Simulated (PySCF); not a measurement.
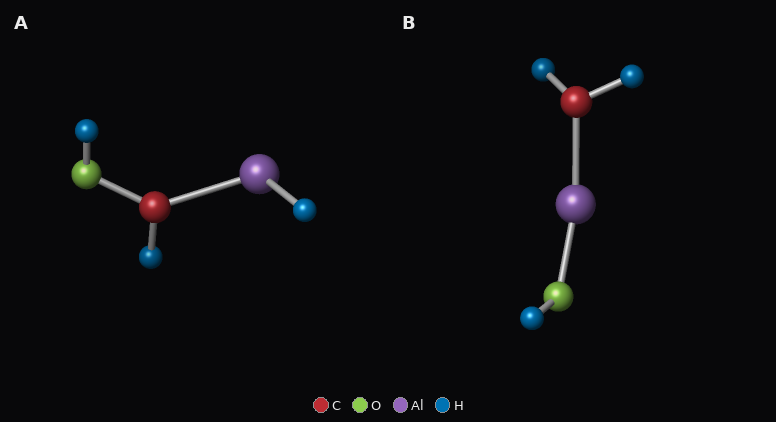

2 stationary structures of one formula. Geometries: PBE0-D4/def2-TZVP. Electronic energies: RHF-CCSD(T) (frozen core)/def2-TZVPP (PySCF 2.14.0), without zero-point energy. No frequency run is at hand to confirm each as a minimum.

Question: Which is lowest in energy, and by how much?

Answer: B is lowest (Cs); A lies 2.225 eV above it (C1).

Give E(B) − E(A) in eV at these levels too: PBE-D4/def2-TZVPP; r2SCAN-D4/def2-TZVPP; PBE0-D4/def2-TZVP; ωB97M-V/def2-TZVPP; B3LYP-D4/def2-TZVPP; PBE0-D4/def2-TZVPP; RHF-CCSD(T) (frozen core)/def2-TZVPP.

| level | E(B) − E(A) (eV) |
| --- | --- |
| PBE-D4/def2-TZVPP | −1.930 |
| r2SCAN-D4/def2-TZVPP | −2.125 |
| PBE0-D4/def2-TZVP | −2.078 |
| ωB97M-V/def2-TZVPP | −2.295 |
| B3LYP-D4/def2-TZVPP | −2.109 |
| PBE0-D4/def2-TZVPP | −2.093 |
| RHF-CCSD(T) (frozen core)/def2-TZVPP | −2.225 |

Timing: 14 timed runs behind this (inputs of 6 atoms) needed 6.2 s to 2.4 min of wall time each (median 15 s), on 2 threads of Intel Xeon Platinum 8581C. The hosts were shared with other jobs, which can slow a run.
